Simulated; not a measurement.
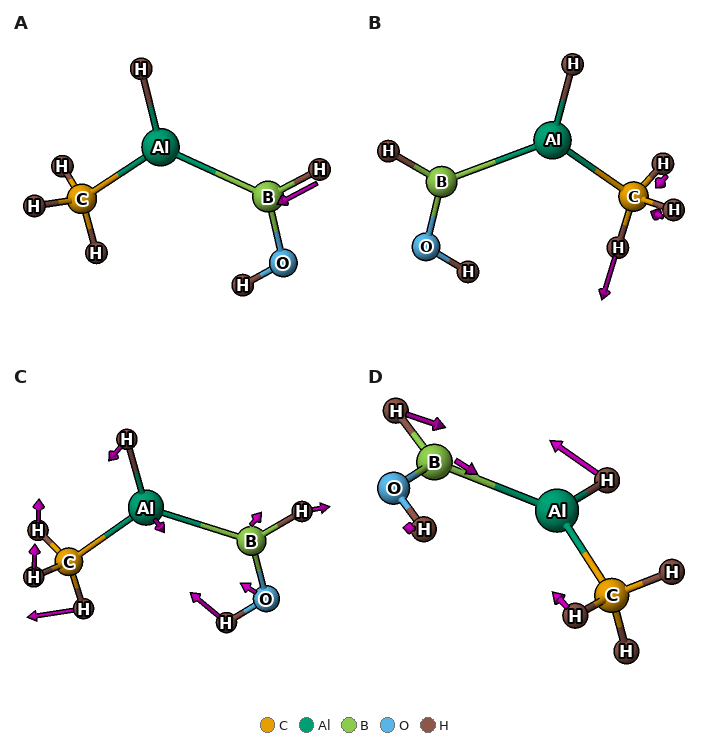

4 normal modes of one molecule or complex, as arrows. Harmonic vibrations computed with RKS PBE0-D4/def2-TZVP at a stationary point of the same level.

**Match the panels to the wavenumbers 305 cm⁻¹, 483 cm⁻¹, 2547 cm⁻¹, 3113 cm⁻¹.**

A: 2547 cm⁻¹, B–H stretching
B: 3113 cm⁻¹, out-of-phase stretching of 2 C–H bonds
C: 305 cm⁻¹, angle bending
D: 483 cm⁻¹

Timing: the PBE0-D4/def2-TZVP vibrational analysis behind this (10 atoms in its input) took 2.4 min of wall time on 2 threads of Arm Neoverse V1. The host was shared, and the program was a development build.
